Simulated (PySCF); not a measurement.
Run report: C$_{5}$H$_{10}$OS (charge +4), excited-state calculation

System: C$_{5}$H$_{10}$OS, charge +4.
Method: TDDFT r2SCAN/def2-SVPD, vertical, gas phase, core orbitals frozen in the response (PySCF 2.14.0).

The run did not end well. The geometry comes from this level: GFN2-xTB.

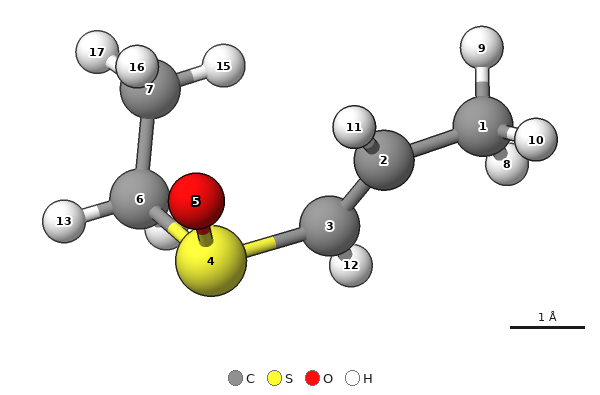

*The structure (ball-and-stick view, seen at a tilt; atoms are numbered from 1 in the order of the input).*

Bond lengths as drawn: C–C 1.32 to 1.51 Å, C–H 1.08 to 1.09 Å, C–S 1.81 to 1.87 Å and O–S 1.46 Å.

## What the run reported

| quantity | value |
| --- | --- |
| outcome | not converged |
| total energy | −666.724318 hartree |
| HOMO | −29.66 eV |
| LUMO | −29.54 eV |
| hardware | 1 CPU thread, shared host |
| wall time | 3.4 min |
| peak memory | 0.68 GiB |

Some settings of this run were drawn to be unusual or wrong. The run did not converge. At least one of its steps failed, so the values that rest on that step are not results.

## The input
```
{"job": {"kind": "uv", "xc": "r2SCAN", "basis": "def2-SVPD", "nstates": 12, "ntriplets": 0, "tda": false, "scf": {"conv": 0.01, "max_cycle": 55}}, "charge": 4, "multiplicity": 1}
C      2.643180     0.565260     0.759965
C      1.469081    -0.132914     0.168196
C      0.763773     0.279575    -0.866798
S     -0.627749    -0.700603    -1.484510
O     -0.727794    -1.864482    -0.601175
C     -1.932404     0.503768    -0.894047
C     -1.989063     0.526689     0.615655
H      2.876582     1.476562     0.214546
H      2.440562     0.815239     1.800911
H      3.510646    -0.092748     0.742988
H      1.165302    -1.059380     0.641641
H      0.967425     1.169588    -1.438883
H     -2.868136     0.139341    -1.315879
H     -1.689556     1.469967    -1.329700
H     -1.108183     1.011912     1.031687
H     -2.024458    -0.498337     0.982257
H     -2.876206     1.052056     0.963237
```

The first line tells a small driver script what to run in PySCF; the rest is the geometry in Å.

Run as:
```bash
OMP_NUM_THREADS=1 python <driver script> task.json out
```

## Output
```
final grid: 132720 points
cycle   1  E = -666.1529749415  dE =  3.827e+00  |g| = 1.315e+00  |ddm| = 5.989e+00
cycle   2  E = -655.6469950567  dE =  1.051e+01  |g| = 5.644e+00  |ddm| = 1.487e+01
cycle   3  E = -664.6042903932  dE = -8.957e+00  |g| = 2.461e+00  |ddm| = 1.264e+01
cycle   4  E = -664.1551435016  dE =  4.491e-01  |g| = 2.275e+00  |ddm| = 4.123e+00
cycle   5  E = -664.4007345421  dE = -2.456e-01  |g| = 1.909e+00  |ddm| = 3.599e+00
cycle   6  E = -666.4446590756  dE = -2.044e+00  |g| = 7.573e-01  |ddm| = 2.608e+00
cycle   7  E = -665.8064003599  dE =  6.383e-01  |g| = 1.327e+00  |ddm| = 2.511e+00
cycle   8  E = -666.6533521415  dE = -8.470e-01  |g| = 5.037e-01  |ddm| = 2.581e+00
cycle   9  E = -666.3335092430  dE =  3.198e-01  |g| = 8.109e-01  |ddm| = 2.470e+00
cycle  10  E = -666.7104292893  dE = -3.769e-01  |g| = 4.086e-01  |ddm| = 2.504e+00
cycle  11  E = -666.4431043239  dE =  2.673e-01  |g| = 7.397e-01  |ddm| = 2.159e+00
cycle  12  E = -666.7442978687  dE = -3.012e-01  |g| = 2.592e-01  |ddm| = 2.206e+00
cycle  13  E = -666.6121830042  dE =  1.321e-01  |g| = 5.230e-01  |ddm| = 2.510e+00
cycle  14  E = -666.7590735431  dE = -1.469e-01  |g| = 2.248e-01  |ddm| = 1.804e+00
cycle  15  E = -666.4225997507  dE =  3.365e-01  |g| = 7.350e-01  |ddm| = 2.377e+00
cycle  16  E = -666.4980739557  dE = -7.547e-02  |g| = 6.754e-01  |ddm| = 4.184e-01
cycle  17  E = -666.4701531185  dE =  2.792e-02  |g| = 6.939e-01  |ddm| = 1.840e-01
cycle  18  E = -666.0757630091  dE =  3.944e-01  |g| = 1.091e+00  |ddm| = 2.165e+00
cycle  19  E = -666.5014687529  dE = -4.257e-01  |g| = 6.757e-01  |ddm| = 2.185e+00
cycle  20  E = -666.4372461052  dE =  6.422e-02  |g| = 7.156e-01  |ddm| = 4.749e-01
cycle  21  E = -666.7240016431  dE = -2.868e-01  |g| = 3.716e-01  |ddm| = 2.284e+00
cycle  22  E = -666.5361444042  dE =  1.879e-01  |g| = 6.589e-01  |ddm| = 2.120e+00
cycle  23  E = -666.3680577155  dE =  1.681e-01  |g| = 1.120e+00  |ddm| = 2.778e+00
cycle  24  E = -666.7377114652  dE = -3.697e-01  |g| = 2.932e-01  |ddm| = 1.774e+00
cycle  25  E = -666.5081308012  dE =  2.296e-01  |g| = 6.666e-01  |ddm| = 2.260e+00
cycle  26  E = -666.6340657409  dE = -1.259e-01  |g| = 5.222e-01  |ddm| = 1.629e+00
cycle  27  E = -666.1268243414  dE =  5.072e-01  |g| = 1.033e+00  |ddm| = 2.213e+00
cycle  28  E = -666.7389944054  dE = -6.122e-01  |g| = 2.897e-01  |ddm| = 2.268e+00
cycle  29  E = -666.4078383212  dE =  3.312e-01  |g| = 7.239e-01  |ddm| = 1.823e+00
cycle  30  E = -666.2857086685  dE =  1.221e-01  |g| = 8.821e-01  |ddm| = 2.083e+00
cycle  31  E = -666.3102757033  dE = -2.457e-02  |g| = 8.757e-01  |ddm| = 1.966e-01
cycle  32  E = -666.5322182230  dE = -2.219e-01  |g| = 6.715e-01  |ddm| = 8.794e-01
cycle  33  E = -666.6983992965  dE = -1.662e-01  |g| = 4.503e-01  |ddm| = 2.157e+00
cycle  34  E = -666.6340627021  dE =  6.434e-02  |g| = 4.985e-01  |ddm| = 1.622e+00
cycle  35  E = -666.7012352883  dE = -6.717e-02  |g| = 4.457e-01  |ddm| = 2.064e+00
cycle  36  E = -666.7635175877  dE = -6.228e-02  |g| = 1.925e-01  |ddm| = 2.669e+00
cycle  37  E = -666.4482345704  dE =  3.153e-01  |g| = 6.872e-01  |ddm| = 2.295e+00
cycle  38  E = -666.4083673577  dE =  3.987e-02  |g| = 7.162e-01  |ddm| = 1.280e+00
cycle  39  E = -666.6651013393  dE = -2.567e-01  |g| = 4.649e-01  |ddm| = 2.038e+00
cycle  40  E = -666.3131721571  dE =  3.519e-01  |g| = 8.660e-01  |ddm| = 1.713e+00
cycle  41  E = -666.4863306172  dE = -1.732e-01  |g| = 6.280e-01  |ddm| = 2.194e+00
cycle  42  E = -666.7525756481  dE = -2.662e-01  |g| = 2.642e-01  |ddm| = 1.919e+00
cycle  43  E = -666.5407691491  dE =  2.118e-01  |g| = 6.216e-01  |ddm| = 2.422e+00
cycle  44  E = -666.7003192049  dE = -1.596e-01  |g| = 5.059e-01  |ddm| = 1.995e+00
cycle  45  E = -666.6652323614  dE =  3.509e-02  |g| = 5.719e-01  |ddm| = 2.532e+00
cycle  46  E = -666.7477765419  dE = -8.254e-02  |g| = 2.589e-01  |ddm| = 1.011e+00
cycle  47  E = -666.6643953939  dE =  8.338e-02  |g| = 4.467e-01  |ddm| = 1.825e+00
cycle  48  E = -666.7590240969  dE = -9.463e-02  |g| = 2.108e-01  |ddm| = 1.655e+00
cycle  49  E = -666.3440816113  dE =  4.149e-01  |g| = 8.499e-01  |ddm| = 2.150e+00
cycle  50  E = -666.6657393983  dE = -3.217e-01  |g| = 4.773e-01  |ddm| = 1.205e+00
cycle  51  E = -666.5659707005  dE =  9.977e-02  |g| = 7.522e-01  |ddm| = 2.486e+00
cycle  52  E = -666.7388522604  dE = -1.729e-01  |g| = 2.732e-01  |ddm| = 1.525e+00
cycle  53  E = -666.4888442858  dE =  2.500e-01  |g| = 6.436e-01  |ddm| = 2.094e+00
cycle  54  E = -666.6900995630  dE = -2.013e-01  |g| = 5.497e-01  |ddm| = 2.271e+00
cycle  55  E = -666.7243179117  dE = -3.422e-02  |g| = 3.156e-01  |ddm| = 2.439e+00
SCF not converged, last energy = -666.7243179117
```

Hardware: one thread of Arm Neoverse V1. The machine was shared with other jobs.
